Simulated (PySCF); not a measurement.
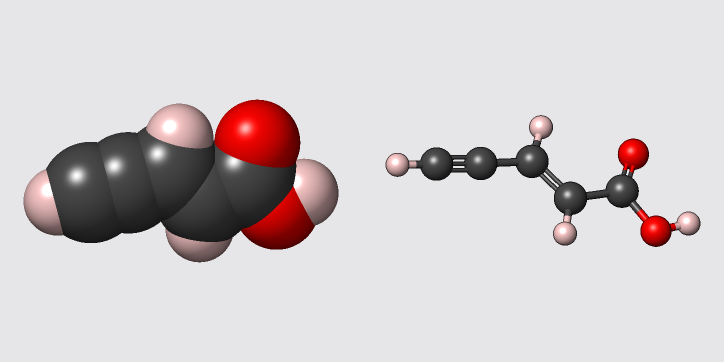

Two views of one molecule. Colours: carbon dark grey, oxygen red, hydrogen pink.

Description:

Formula C₅H₄O₂. Its SMILES string is `C#C/C=C/C(=O)O`. It has no ring. Among its groups: carboxylic acid, alkene, alkyne. The point group is Cs. All atoms lie on one plane. Coordination: 2 C linear; 3 C trigonal planar; 1 O bent.

The parts below concern this one geometry. Atoms keep their numbers from picture to picture. The geometry was computed by an optimisation with PBE0-D3(BJ)/def2-SVP. No frequency run is at hand to confirm it as a minimum.

## Dipole moment

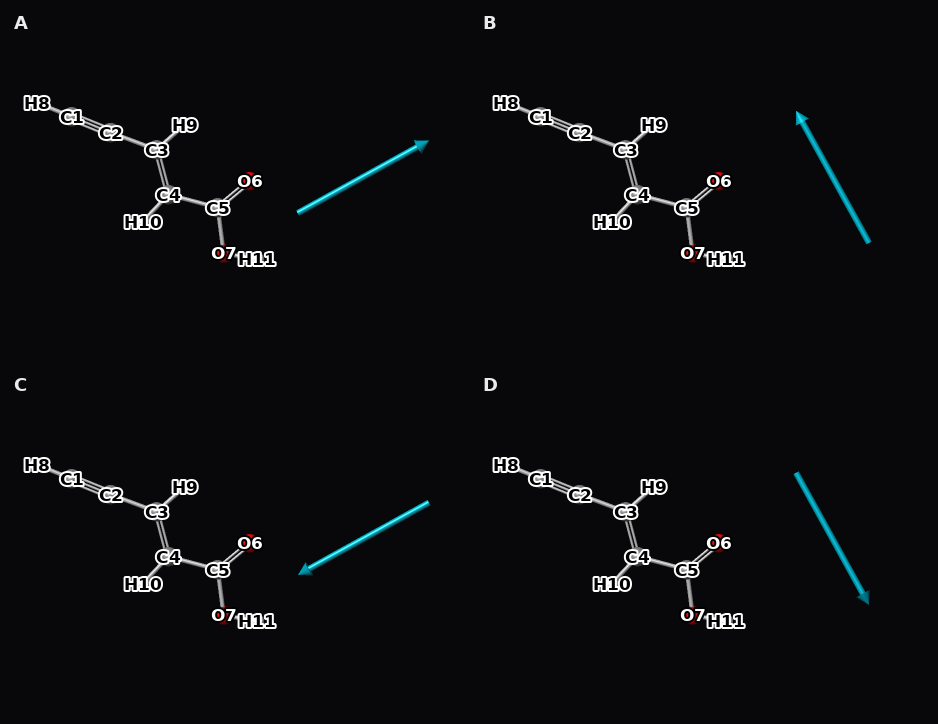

The same molecule four times, each with an arrow. No frequency run is at hand to confirm it as a minimum. Method: PBE0/pcSseg-1 in methanol (IEF-PCM) (PySCF 2.14.0).

**Which arrow points along the dipole moment, from the negative to the positive end?**

C. The dipole moment is 1.99 D; it points from the side of O6 to the side of H8 (the outermost atoms at the two ends).

## Quadrupole coupling

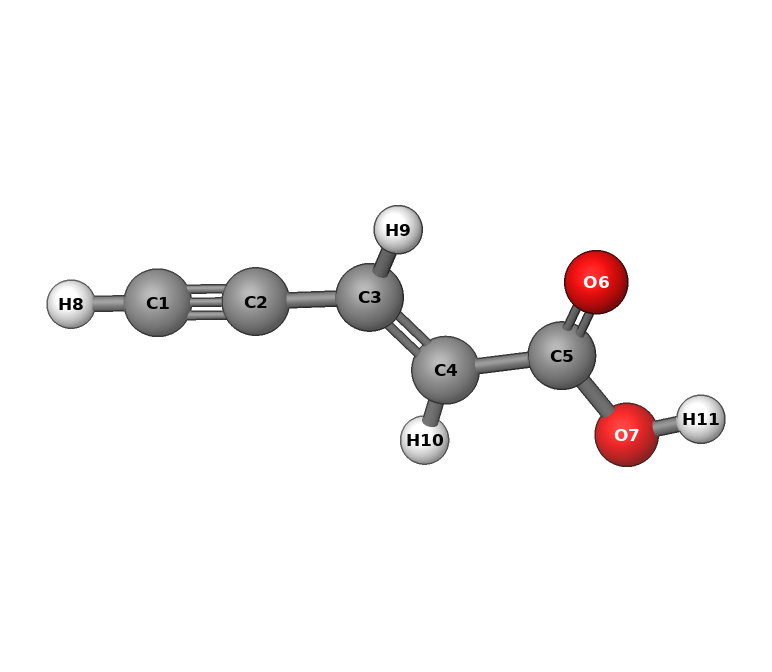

No frequency run is at hand to confirm it as a minimum. Electric field gradients from the ground-state density, PBE0/pcSseg-1 in acetonitrile (IEF-PCM) (PySCF 2.14.0), non-relativistic apart from any core potentials.

Give the largest field-gradient component, the quadrupole coupling constant and the asymmetry for 17O at O6 (Q = −25.6 mb), 17O at O7 (Q = −25.6 mb), 2H at H8 (Q = 2.86 mb), 2H at H9 (Q = 2.86 mb).

```json
{"atom": "O6", "V_zz (a.u.)": "−1.486", "e²qQ/h (MHz)": "8.94", "η": "0.01"}
{"atom": "O7", "V_zz (a.u.)": "1.495", "e²qQ/h (MHz)": "−9.00", "η": "0.52"}
{"atom": "H8", "V_zz (a.u.)": "0.334", "e²qQ/h (MHz)": "0.225", "η": "0.01"}
{"atom": "H9", "V_zz (a.u.)": "0.285", "e²qQ/h (MHz)": "0.192", "η": "0.04"}
```

## Bond orders

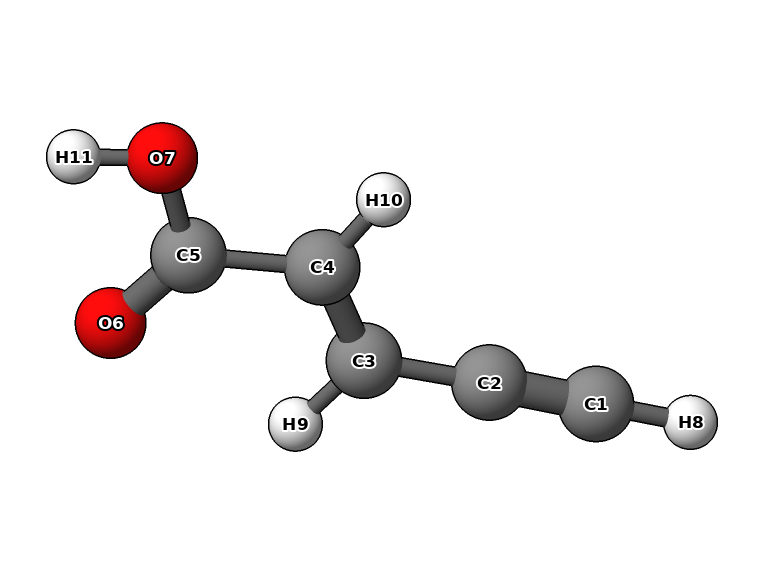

The thickness of each stick grows with its Mayer bond order. No frequency run is at hand to confirm it as a minimum. Computed with PBE0/pcSseg-1 in acetonitrile (IEF-PCM) (PySCF 2.14.0).

List the Mayer bond orders of C1–C2, C1–H8, C2–C3, C3–C4, C3–H9, C4–C5, C4–H10, C5–O6, C5–O7, O7–H11.

```csv
bond,Mayer order,length (Å)
C1–C2,2.33,1.214
C1–H8,1.14,1.075
C2–C3,1.13,1.416
C3–C4,1.74,1.345
C3–H9,0.91,1.098
C4–C5,1.00,1.477
C4–H10,0.96,1.092
C5–O6,1.92,1.206
C5–O7,1.16,1.339
O7–H11,0.92,0.969
```

Wall time of the runs with 11 atoms in the input: PBE0/pcSseg-1 NMR shielding (2 runs), 7.6 to 8.4 s each; PBE0-D3(BJ)/def2-SVP geometry optimisation, 25 s. They ran on one thread (processor not recorded). Each time covers all that its run computed.
